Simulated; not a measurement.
AlH3···NH3

```xyz
8

Al   -0.0431    0.4399   -0.5641
N    -0.0352    0.1283    2.5239
H    -0.8445   -0.0595    3.1217
H     0.8077    0.1454    3.1050
H     1.3921   -0.0408   -1.0803
H    -1.3795   -0.2896   -1.0559
H    -0.1644    1.7316    0.3334
H    -0.1483    1.0678    2.0826
```

Not at a stationary point (largest force 0.9 eV/Å).

All numbers below come from RKS PBE/def2-SVPD.

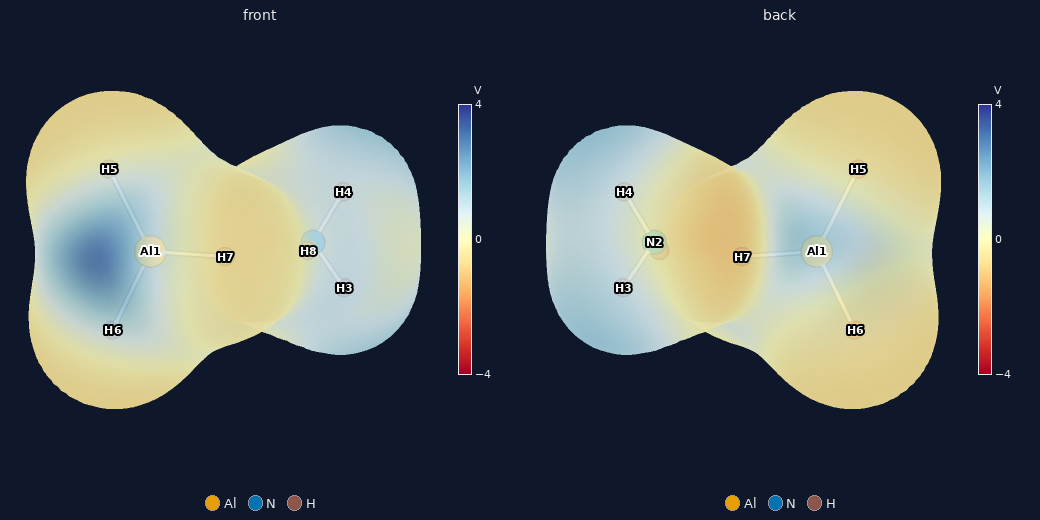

Figure 1. The molecular electrostatic potential painted on the density surface at 0.002 e/bohr³, seen from the front and from behind; the colour scale runs from red (negative) to blue (positive).

Where is the surface potential most negative and most positive?

Answer. The most negative region (about −1.0 V) lies over N2, the most positive (about +2.9 V) over Al1. N2 is a likely acceptor of a hydrogen bond.

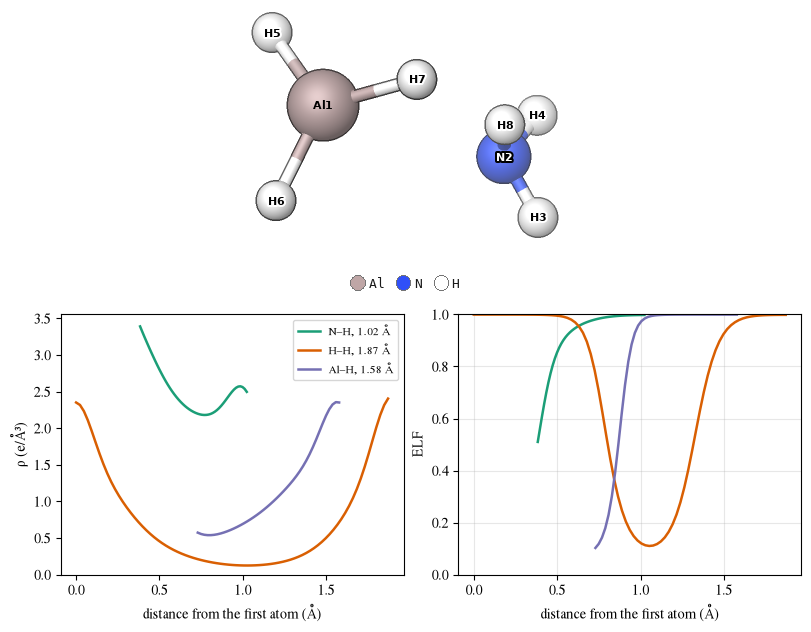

Figure 2. Total electron density and electron localisation function along straight lines between neighbouring atoms. The curves leave out the atomic cores. The structure is drawn too.

Compare the contacts.

Answer. N–H (1.02 Å): the density is about 2.7 e/Å³ at the midpoint; the ELF climbs to about 1 towards the hydrogen, as it does in any bond to H: a covalent bond by its length.
H7···H8 (1.87 Å): the density falls to about 0.12 e/Å³ on the way; the ELF dips to about 0.10 between them.
Al–H (1.58 Å): ρ at the midpoint is about 0.54 e/Å³; the ELF climbs to about 1 towards the hydrogen.

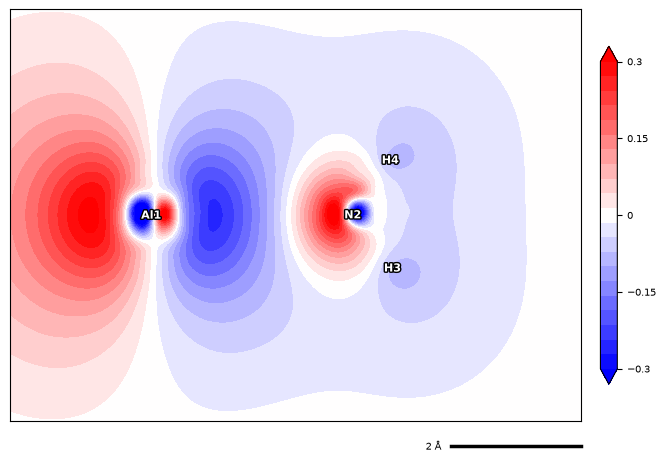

Figure 3. The LUMO on the plane of atoms H3, N2 and H4 (values in Å⁻³ᐟ²; the overall sign is arbitrary).

Where does this orbital lie, and at what energy?

Answer. By Hirshfeld shares it lies mainly on Al1 (about 75 %). Its energy is −1.92 eV.

The PBE/def2-SVPD relaxation behind this (8 atoms in its input) took 9.2 s of wall time on 2 threads of Arm Neoverse V2, with a peak memory of 0.14 GiB. Launch command: `dft run input.yaml --threads 2 --pin off --max-ram 3072MiB --backend cpu --events-out ev --progress --plain --runs-dir out`. The host was shared, so the time is rough. The program was a development build.
